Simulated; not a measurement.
Single-point calculation, with input and output: Ga

System: Ga (Im-3m, 1 atom in the cell).
Method: DFT, LDA, all-electron LAPW.

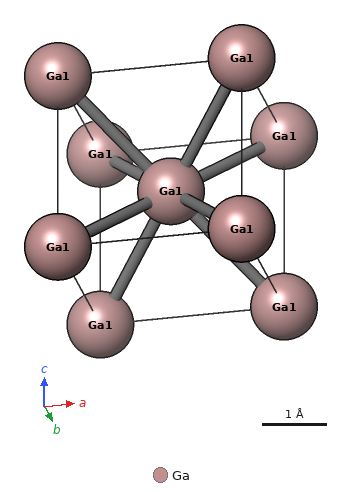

Fig. 1: The input geometry (ball-and-stick view of the cell 2 times as large as that of the calculation, set on its symmetry axes, seen at an oblique angle; atoms are numbered from 1 in the order of the input). An atom can appear more than once, as a periodic image. Near neighbours in the periodic cell (some may lie outside the picture): Ga has 8 Ga at 2.58 Å.

Input:
```yaml
crystal:
  lattice:
    - [-1.4894234511, 1.4894234511, 1.4894234511]
    - [1.4894234511, -1.4894234511, 1.4894234511]
    - [1.4894234511, 1.4894234511, -1.4894234511]
  atoms:
    - { symbol: Ga, position: [0.0, 0.0, 0.0], spin: 2.0 }
kpoints:
  mp_grid: { grid: [16, 16, 16] }
scf:
  occupations: { method: fermi_dirac, width: 0.05 }
  max_iter: 75
hamiltonian:
  xc: lda
  pseudopotentials: { kind: all_electron, lapw: { basis_error: 0.001 } }
output:
  forces: true
  stress: true
  eigenvalues: true
  populations: true
```

Launched with:
```bash
dft run input.yaml --threads 1 --pin off --max-ram 2048MiB --backend cpu --events-out ev --progress --plain --runs-dir out
```

The program's output:
```
Error: inconsistent input (magnetization.spin_polarized): false but per-atom `spin:`, `per_species`, `initial_magnetization`, `magnetic_field`, or `spin_locking` is set
```

Outcome:

```csv
quantity,value
outcome,refused by the program
space group (tolerance 0.01 Å),Im-3m (229)
hardware,"1 thread of Arm Neoverse V1, 112 GiB of memory available, shared host"
```

What went wrong:

The input was spoiled on purpose: a moment without spin polarisation (`magnetization` and `crystal.atoms[0].spin`). The program refused the input: “inconsistent input (magnetization.spin_polarized): false but per-atom `spin:`, `per_species`, `initial_magnetization`, `magnetic_field`, or `spin_locking` is set”

The run behind this lasted 0.03 s of wall time on one thread of Arm Neoverse V1. The machine was shared, so the time is rough. The program was a development build.
